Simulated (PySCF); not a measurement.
## Run report: C₇H₁₆N₂Si, geometry relaxation (part 2 of 3)

Continued. System: C₇H₁₆N₂Si. Method: PBE0-D3(BJ)/def2-SVP geometry optimisation, gas phase (PySCF 2.14.0). 

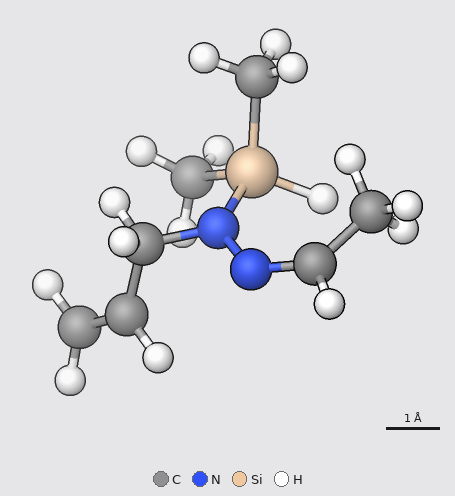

**Figure 1.** The geometry at step 11 of the log (ball-and-stick view, seen at a tilt).

**Trajectory as extended XYZ, continued**
```
26
Properties=species:S:1:pos:R:3:forces:R:3 step=6 energy=-18351.42014
C     3.1853   -0.8907    1.5102   -0.0009  -0.0019  -0.0224
C     2.1419   -1.3383    0.8112    0.0229  -0.0053  -0.0059
C     1.5744   -0.6848   -0.4119   -0.0585  -0.0236   0.0024
N     0.1162   -0.5686   -0.3720   -0.0071   0.0245  -0.0103
N    -0.4463   -1.7447   -0.7145    0.0145  -0.0115  -0.0020
C    -1.6902   -1.9907   -0.8705   -0.0012   0.0340   0.0246
C    -2.9007   -1.1161   -0.7388   -0.0092  -0.0205  -0.0299
Si   -0.5752    0.9747    0.2024   -0.0087   0.0073  -0.0001
C     0.6922    1.8423    1.2777    0.0250  -0.0111  -0.0002
C    -1.0248    2.1145   -1.2249   -0.0010  -0.0180  -0.0011
H     3.7045    0.0327    1.2308    0.0052   0.0010   0.0072
H     3.5699   -1.4314    2.3786   -0.0080   0.0046   0.0169
H     1.6325   -2.2638    1.1053    0.0018  -0.0080  -0.0062
H     1.8215   -1.2955   -1.2959    0.0107   0.0136  -0.0227
H     2.0271    0.3065   -0.5712    0.0145  -0.0045   0.0227
H    -1.8828   -3.0311   -1.1638    0.0010  -0.0137   0.0270
H    -3.7098   -1.5168   -1.3667   -0.0024   0.0024  -0.0085
H    -2.7169   -0.0796   -1.0545   -0.0128   0.0054  -0.0074
H    -3.2792   -1.0821    0.2961    0.0081  -0.0052  -0.0009
H    -1.7743    0.6821    1.0389    0.0172   0.0121   0.0030
H     0.2039    2.6971    1.7718   -0.0041   0.0165   0.0015
H     1.0876    1.1727    2.0551    0.0004   0.0042   0.0034
H     1.5412    2.2344    0.6967   -0.0066  -0.0007   0.0050
H    -1.8022    1.6945   -1.8796   -0.0085  -0.0024  -0.0125
H    -0.1339    2.2988   -1.8466    0.0050   0.0053   0.0046
H    -1.3840    3.0870   -0.8508    0.0028  -0.0046   0.0119
26
Properties=species:S:1:pos:R:3:forces:R:3 step=7 energy=-18351.42220
C     3.1876   -0.9115    1.5059   -0.0078  -0.0009   0.0159
C     2.1451   -1.3533    0.8022   -0.0002  -0.0006  -0.0035
C     1.5737   -0.6840   -0.4104    0.0029  -0.0029  -0.0128
N     0.1164   -0.5640   -0.3642    0.0398   0.0398  -0.0653
N    -0.4438   -1.7453   -0.6911   -0.0366  -0.0326   0.0944
C    -1.6873   -1.9918   -0.8475   -0.0176  -0.0197  -0.0080
C    -2.8976   -1.1114   -0.7618   -0.0057  -0.0027   0.0171
Si   -0.5753    0.9793    0.2087    0.0000  -0.0035  -0.0076
C     0.6968    1.8553    1.2734   -0.0055  -0.0145   0.0050
C    -1.0376    2.1155   -1.2169    0.0004  -0.0080  -0.0039
H     3.7062    0.0161    1.2394   -0.0015   0.0003   0.0013
H     3.5679   -1.4588    2.3726    0.0048  -0.0003  -0.0022
H     1.6380   -2.2839    1.0843    0.0016   0.0028  -0.0009
H     1.8198   -1.2831   -1.3032   -0.0011   0.0217  -0.0167
H     2.0295    0.3077   -0.5571    0.0051   0.0011   0.0182
H    -1.8801   -3.0431   -1.1000   -0.0017   0.0044  -0.0168
H    -3.7014   -1.5353   -1.3814    0.0045   0.0016  -0.0041
H    -2.7100   -0.0880   -1.1163    0.0049  -0.0001   0.0014
H    -3.2848   -1.0369    0.2677   -0.0073  -0.0041  -0.0054
H    -1.7679    0.6848    1.0541    0.0073   0.0014  -0.0056
H     0.2086    2.7116    1.7661    0.0017   0.0020  -0.0028
H     1.0992    1.1913    2.0521   -0.0001   0.0000   0.0018
H     1.5402    2.2477    0.6855    0.0080   0.0036  -0.0067
H    -1.8175    1.6944   -1.8684    0.0028   0.0051  -0.0013
H    -0.1503    2.3041   -1.8425    0.0018   0.0058   0.0045
H    -1.3975    3.0859   -0.8381   -0.0004   0.0005   0.0042
26
Properties=species:S:1:pos:R:3:forces:R:3 step=8 energy=-18351.42361
C     3.1778   -0.9341    1.5155   -0.0257   0.0181  -0.0024
C     2.1471   -1.3667    0.7886   -0.0059  -0.0316  -0.0054
C     1.5742   -0.6744   -0.4109    0.0643  -0.0399  -0.0053
N     0.1180   -0.5603   -0.3613   -0.0706   0.0593  -0.0507
N    -0.4469   -1.7482   -0.6597    0.0480   0.0031   0.0750
C    -1.6897   -1.9962   -0.8194    0.0004  -0.0203  -0.0122
C    -2.9019   -1.1155   -0.7705    0.0216   0.0368   0.0113
Si   -0.5707    0.9852    0.2077    0.0096  -0.0111  -0.0099
C     0.7116    1.8662    1.2566   -0.0081   0.0014  -0.0016
C    -1.0457    2.1200   -1.2143    0.0034  -0.0021   0.0013
H     3.6901    0.0060    1.2830   -0.0002   0.0008  -0.0071
H     3.5521   -1.5015    2.3716    0.0092  -0.0055   0.0014
H     1.6489   -2.3103    1.0413   -0.0054   0.0009   0.0040
H     1.8279   -1.2488   -1.3178   -0.0004   0.0042  -0.0132
H     2.0262    0.3225   -0.5314   -0.0168  -0.0053   0.0029
H    -1.8804   -3.0527   -1.0506   -0.0045  -0.0061  -0.0032
H    -3.6948   -1.5532   -1.3945    0.0016  -0.0006  -0.0001
H    -2.7088   -0.0998   -1.1449    0.0094  -0.0007   0.0121
H    -3.3058   -1.0191    0.2504   -0.0083  -0.0053   0.0015
H    -1.7535    0.6926    1.0657   -0.0234  -0.0124  -0.0046
H     0.2280    2.7262    1.7472    0.0007   0.0057   0.0039
H     1.1202    1.2078    2.0368    0.0014  -0.0026  -0.0022
H     1.5493    2.2553    0.6578   -0.0007  -0.0002   0.0050
H    -1.8297    1.7011   -1.8622    0.0045   0.0050   0.0032
H    -0.1623    2.3130   -1.8441    0.0008   0.0046   0.0006
H    -1.4032    3.0881   -0.8275   -0.0050   0.0035  -0.0044
26
Properties=species:S:1:pos:R:3:forces:R:3 step=9 energy=-18351.42459
C     3.1616   -0.9724    1.5135   -0.0231   0.0072  -0.0030
C     2.1388   -1.3956    0.7702    0.0138   0.0031  -0.0148
C     1.5710   -0.6724   -0.4137    0.1191   0.0273   0.0176
N     0.1172   -0.5479   -0.3564   -0.0731  -0.0297  -0.0558
N    -0.4409   -1.7488   -0.6151   -0.0367  -0.0384   0.0260
C    -1.6809   -2.0078   -0.7794    0.0093   0.0680   0.0016
C    -2.8895   -1.1209   -0.7733    0.0146   0.0157  -0.0104
Si   -0.5696    1.0009    0.2047    0.0189  -0.0284  -0.0040
C     0.7163    1.8894    1.2438    0.0020   0.0045  -0.0169
C    -1.0531    2.1340   -1.2152    0.0097   0.0066   0.0072
H     3.6679   -0.0233    1.3055    0.0039  -0.0014  -0.0058
H     3.5360   -1.5573    2.3575    0.0089  -0.0043   0.0098
H     1.6433   -2.3472    0.9963   -0.0047   0.0071  -0.0002
H     1.8241   -1.2222   -1.3364   -0.0089  -0.0036  -0.0005
H     2.0277    0.3249   -0.5074   -0.0064   0.0027   0.0032
H    -1.8693   -3.0703   -0.9834    0.0025  -0.0065   0.0193
H    -3.6714   -1.5692   -1.4034   -0.0096   0.0036   0.0018
H    -2.6831   -0.1152   -1.1676    0.0153  -0.0039   0.0151
H    -3.3136   -0.9991    0.2365   -0.0081  -0.0065   0.0068
H    -1.7465    0.7090    1.0704   -0.0378  -0.0189  -0.0050
H     0.2342    2.7524    1.7303   -0.0024   0.0054   0.0081
H     1.1280    1.2366    2.0272    0.0053  -0.0071  -0.0035
H     1.5510    2.2765    0.6388   -0.0073  -0.0085   0.0135
H    -1.8375    1.7162   -1.8632    0.0031   0.0007   0.0043
H    -0.1714    2.3339   -1.8451   -0.0006   0.0020  -0.0042
H    -1.4123    3.0990   -0.8220   -0.0077   0.0033  -0.0104
26
Properties=species:S:1:pos:R:3:forces:R:3 step=10 energy=-18351.42733
C     3.1582   -0.9711    1.5054    0.0023  -0.0101   0.0089
C     2.1435   -1.4040    0.7569    0.0062   0.0178  -0.0075
C     1.5738   -0.6748   -0.4219    0.0336  -0.0020  -0.0089
N     0.1182   -0.5526   -0.3611   -0.0284   0.0172  -0.0445
N    -0.4450   -1.7567   -0.5911   -0.0141  -0.0005   0.0304
C    -1.6876   -2.0058   -0.7494   -0.0151  -0.0328  -0.0126
C    -2.8901   -1.1111   -0.7716    0.0214   0.0228  -0.0045
Si   -0.5689    0.9964    0.1970    0.0127  -0.0164   0.0264
C     0.7112    1.8806    1.2474   -0.0183   0.0106   0.0030
C    -1.0434    2.1375   -1.2201    0.0132   0.0104   0.0077
H     3.6534   -0.0159    1.2984    0.0068  -0.0031   0.0067
H     3.5386   -1.5532    2.3493    0.0008   0.0038  -0.0045
H     1.6545   -2.3604    0.9765    0.0011   0.0077   0.0000
H     1.8289   -1.2141   -1.3509   -0.0120  -0.0086   0.0094
H     2.0260    0.3249   -0.5055   -0.0057   0.0084  -0.0063
H    -1.8849   -3.0722   -0.9232   -0.0055  -0.0028   0.0117
H    -3.6707   -1.5661   -1.3990    0.0048  -0.0003  -0.0009
H    -2.6713   -0.1159   -1.1845    0.0066   0.0101   0.0115
H    -3.3220   -0.9662    0.2317   -0.0070  -0.0039   0.0012
H    -1.7523    0.7003    1.0546   -0.0085  -0.0061  -0.0143
H     0.2274    2.7430    1.7345    0.0033  -0.0080   0.0015
H     1.1171    1.2240    2.0308    0.0017  -0.0046  -0.0053
H     1.5504    2.2690    0.6504    0.0057  -0.0020   0.0008
H    -1.8222    1.7242   -1.8774    0.0013  -0.0071   0.0025
H    -0.1571    2.3443   -1.8413   -0.0028  -0.0003  -0.0039
H    -1.4076    3.0992   -0.8228   -0.0039  -0.0003  -0.0083
26
Properties=species:S:1:pos:R:3:forces:R:3 step=11 energy=-18351.43125
C     3.1690   -0.9668    1.4847    0.0254   0.0156  -0.0243
C     2.1549   -1.4006    0.7359   -0.0441  -0.0418   0.0266
C     1.5682   -0.6804   -0.4396   -0.0335   0.0437  -0.0090
N     0.1105   -0.5595   -0.3611    0.0444   0.0195  -0.0369
N    -0.4575   -1.7703   -0.5396    0.0107  -0.0253   0.0231
C    -1.7019   -2.0113   -0.6965   -0.0112  -0.0220  -0.0023
C    -2.8857   -1.0961   -0.7764   -0.0106  -0.0162  -0.0004
Si   -0.5725    0.9924    0.1905    0.0046   0.0054   0.0550
C     0.6985    1.8664    1.2607   -0.0254   0.0075   0.0239
C    -1.0268    2.1441   -1.2252    0.0147   0.0108   0.0032
H     3.6667   -0.0124    1.2795   -0.0047   0.0034   0.0004
H     3.5515   -1.5503    2.3272   -0.0145   0.0048  -0.0177
H     1.6690   -2.3570    0.9601   -0.0014  -0.0120   0.0060
H     1.8127   -1.2202   -1.3717    0.0001  -0.0115   0.0279
H     2.0130    0.3219   -0.5309    0.0007   0.0210  -0.0228
H    -1.9150   -3.0820   -0.8196   -0.0014   0.0098   0.0064
H    -3.6604   -1.5572   -1.4070    0.0088   0.0021  -0.0076
H    -2.6359   -0.1200   -1.2154    0.0036   0.0167   0.0010
H    -3.3393   -0.9109    0.2106   -0.0064  -0.0019  -0.0062
H    -1.7675    0.6942    1.0327    0.0212   0.0084  -0.0182
H     0.2136    2.7279    1.7490    0.0072  -0.0175  -0.0061
H     1.0917    1.2012    2.0436   -0.0004  -0.0005  -0.0044
H     1.5475    2.2543    0.6784    0.0158   0.0031  -0.0128
H    -1.7960    1.7357   -1.8965   -0.0029  -0.0147  -0.0023
H    -0.1323    2.3570   -1.8328   -0.0036  -0.0034  -0.0014
H    -1.3980    3.1031   -0.8275    0.0028  -0.0049  -0.0010
26
Properties=species:S:1:pos:R:3:forces:R:3 step=12 energy=-18351.43851
C     3.1889   -0.9262    1.4100    0.0784  -0.0632   0.0346
C     2.1618   -1.3996    0.7046   -0.0099   0.0595   0.0233
C     1.5383   -0.7039   -0.4652   -0.2309   0.0046  -0.0161
N     0.0809   -0.5773   -0.3406    0.1049   0.0749  -0.0694
N    -0.4999   -1.7952   -0.4004    0.0556  -0.1033  -0.0059
C    -1.7446   -2.0209   -0.5772   -0.0029   0.0359   0.0067
C    -2.8825   -1.0786   -0.8225   -0.0365  -0.0448   0.0124
Si   -0.5740    0.9882    0.1980   -0.0073   0.0161   0.0657
C     0.6927    1.8291    1.2992   -0.0219   0.0011   0.0502
C    -0.9812    2.1596   -1.2164    0.0104   0.0055  -0.0103
H     3.6689    0.0280    1.1645   -0.0326   0.0000  -0.0092
H     3.6060   -1.4795    2.2566   -0.0118   0.0046  -0.0126
H     1.6916   -2.3540    0.9664    0.0110  -0.0030   0.0062
H     1.7520   -1.2580   -1.3966    0.0160  -0.0117   0.0223
H     1.9731    0.2998   -0.5874    0.0144   0.0061  -0.0287
H    -1.9905   -3.0917   -0.5891    0.0037   0.0171   0.0095
H    -3.6220   -1.5649   -1.4766    0.0099   0.0054  -0.0136
H    -2.5567   -0.1510   -1.3134    0.0126   0.0218  -0.0091
H    -3.4082   -0.8004    0.1051   -0.0018   0.0036  -0.0052
H    -1.7897    0.7010    1.0143    0.0193   0.0072  -0.0193
H     0.2179    2.6947    1.7904    0.0077  -0.0156  -0.0125
H     1.0564    1.1445    2.0798   -0.0036   0.0103  -0.0040
H     1.5628    2.2043    0.7403    0.0159   0.0043  -0.0226
H    -1.7375    1.7647   -1.9098   -0.0088  -0.0208  -0.0045
H    -0.0714    2.3724   -1.8010   -0.0027  -0.0069   0.0024
H    -1.3550    3.1181   -0.8199    0.0109  -0.0086   0.0097
26
Properties=species:S:1:pos:R:3:forces:R:3 step=13 energy=-18351.44075
C     3.2243   -0.8880    1.2989    0.0537  -0.0043  -0.0487
C     2.1572   -1.3819    0.6715    0.0069   0.0050   0.0573
C     1.4768   -0.7356   -0.4951   -0.2753   0.0636   0.0628
N     0.0285   -0.5857   -0.3032    0.2531   0.1687  -0.1459
N    -0.5577   -1.8011   -0.2025   -0.0570  -0.1858  -0.0104
C    -1.7985   -2.0164   -0.4163   -0.0570   0.0064  -0.0130
C    -2.8709   -1.0885   -0.8950    0.0095   0.0056   0.0280
Si   -0.5770    1.0008    0.2195   -0.0108  -0.0005   0.0663
C     0.6871    1.7940    1.3583    0.0003  -0.0155   0.0451
C    -0.9134    2.1890   -1.1992   -0.0006  -0.0266  -0.0369
H     3.6873    0.0517    0.9775    0.0117   0.0053   0.0234
H     3.6884   -1.4035    2.1446   -0.0219   0.0038  -0.0071
H     1.6956   -2.3186    1.0018    0.0016  -0.0073   0.0016
H     1.6366   -1.3344   -1.4092    0.0422  -0.0121   0.0032
H     1.9069    0.2599   -0.6892    0.0321  -0.0109  -0.0247
H    -2.0850   -3.0682   -0.2840   -0.0068  -0.0003   0.0159
H    -3.5410   -1.6310   -1.5794    0.0125  -0.0025  -0.0060
H    -2.4509   -0.2295   -1.4378    0.0123   0.0244  -0.0087
H    -3.4982   -0.6979   -0.0776    0.0135   0.0084   0.0137
H    -1.8211    0.7399    0.9992   -0.0217  -0.0105  -0.0170
H     0.2314    2.6692    1.8492    0.0024   0.0078  -0.0090
H     1.0074    1.0867    2.1377   -0.0018   0.0162   0.0037
H     1.5858    2.1427    0.8271   -0.0030  -0.0056  -0.0202
H    -1.6557    1.8086   -1.9160   -0.0118  -0.0184   0.0020
H     0.0165    2.3883   -1.7561    0.0006  -0.0060   0.0044
H    -1.2826    3.1526   -0.8115    0.0151  -0.0089   0.0200
26
Properties=species:S:1:pos:R:3:forces:R:3 step=14 energy=-18351.44379
C     3.2654   -0.8240    1.2678   -0.0058  -0.0049  -0.0282
C     2.1705   -1.3331    0.7030    0.0436   0.0329   0.0093
C     1.4714   -0.7488   -0.4866   -0.2127  -0.0617   0.0649
N     0.0255   -0.6088   -0.3001    0.1241   0.1641  -0.1047
N    -0.5717   -1.8246   -0.2444    0.0187  -0.0497  -0.0062
C    -1.8167   -2.0115   -0.4633   -0.0368  -0.0183   0.0144
C    -2.8767   -1.0487   -0.8982    0.0141   0.0138  -0.0026
Si   -0.5846    0.9719    0.2349    0.0037  -0.0066   0.0333
C     0.6634    1.7579    1.3952    0.0338  -0.0281   0.0004
C    -0.8990    2.1509   -1.1948   -0.0130  -0.0108  -0.0368
H     3.7283    0.0932    0.8873    0.0172  -0.0001   0.0052
H     3.7466   -1.3021    2.1246    0.0013  -0.0023   0.0216
H     1.7116   -2.2472    1.0958   -0.0099  -0.0056  -0.0076
H     1.6288   -1.4001   -1.3632    0.0564   0.0042  -0.0384
H     1.8944    0.2366   -0.7442    0.0044  -0.0312   0.0103
H    -2.1192   -3.0625   -0.3713   -0.0097  -0.0188   0.0154
H    -3.5579   -1.5532   -1.6003    0.0067  -0.0031  -0.0071
H    -2.4453   -0.1749   -1.4090   -0.0178  -0.0207  -0.0009
H    -3.4927   -0.6796   -0.0624    0.0134  -0.0068   0.0028
H    -1.8417    0.7118    0.9908   -0.0176  -0.0040   0.0192
H     0.2022    2.6304    1.8838   -0.0066   0.0339  -0.0016
H     0.9733    1.0468    2.1746    0.0002   0.0125   0.0124
H     1.5701    2.1059    0.8754   -0.0269  -0.0128   0.0015
H    -1.6359    1.7594   -1.9122    0.0051   0.0165   0.0086
H     0.0363    2.3371   -1.7467    0.0052   0.0009   0.0046
H    -1.2683    3.1204   -0.8233    0.0086   0.0065   0.0102
26
Properties=species:S:1:pos:R:3:forces:R:3 step=15 energy=-18351.44731
C     3.2557   -0.8356    1.2650   -0.0042  -0.0271   0.0195
C     2.1597   -1.3347    0.6933    0.0306   0.0328  -0.0121
C     1.4662   -0.7440   -0.4973   -0.0455  -0.0091   0.0295
N     0.0234   -0.5971   -0.3182    0.0335  -0.0181  -0.1169
N    -0.5672   -1.8186   -0.2424   -0.0223  -0.0120   0.0701
C    -1.8137   -2.0171   -0.4435    0.0269   0.0384  -0.0052
C    -2.8777   -1.0657   -0.8911   -0.0122   0.0063   0.0026
Si   -0.5837    0.9809    0.2276   -0.0086  -0.0024   0.0409
C     0.6659    1.7595    1.3920    0.0024  -0.0136   0.0042
C    -0.8919    2.1688   -1.1962   -0.0083  -0.0108  -0.0126
H     3.7363    0.0784    0.8985   -0.0208  -0.0018  -0.0202
H     3.7214   -1.3227    2.1256    0.0159  -0.0075   0.0134
H     1.6945   -2.2489    1.0791   -0.0051   0.0098   0.0059
H     1.6340   -1.3899   -1.3772    0.0167   0.0066  -0.0175
H     1.8974    0.2394   -0.7464    0.0015  -0.0040   0.0005
H    -2.1126   -3.0667   -0.3223    0.0079  -0.0089  -0.0139
H    -3.5614   -1.5863   -1.5790   -0.0032   0.0013   0.0000
H    -2.4514   -0.2024   -1.4231    0.0004  -0.0045   0.0016
H    -3.4880   -0.6809   -0.0583   -0.0010  -0.0020  -0.0016
H    -1.8433    0.7195    0.9812   -0.0001  -0.0031   0.0041
H     0.2086    2.6360    1.8783   -0.0008   0.0183  -0.0072
H     0.9729    1.0492    2.1733   -0.0019   0.0093   0.0060
H     1.5730    2.1029    0.8708   -0.0074  -0.0091  -0.0003
H    -1.6296    1.7868   -1.9175   -0.0009   0.0070   0.0073
H     0.0457    2.3559   -1.7439    0.0020  -0.0020   0.0012
H    -1.2564    3.1366   -0.8154    0.0044   0.0062   0.0007
```

Run time: the PBE0-D3(BJ)/def2-SVP geometry optimisation behind this (26 atoms in its input) needed 11 min (wall time) on one thread of Arm Neoverse V2, with a peak memory of 1 GiB. The host was shared, so the time is rough.
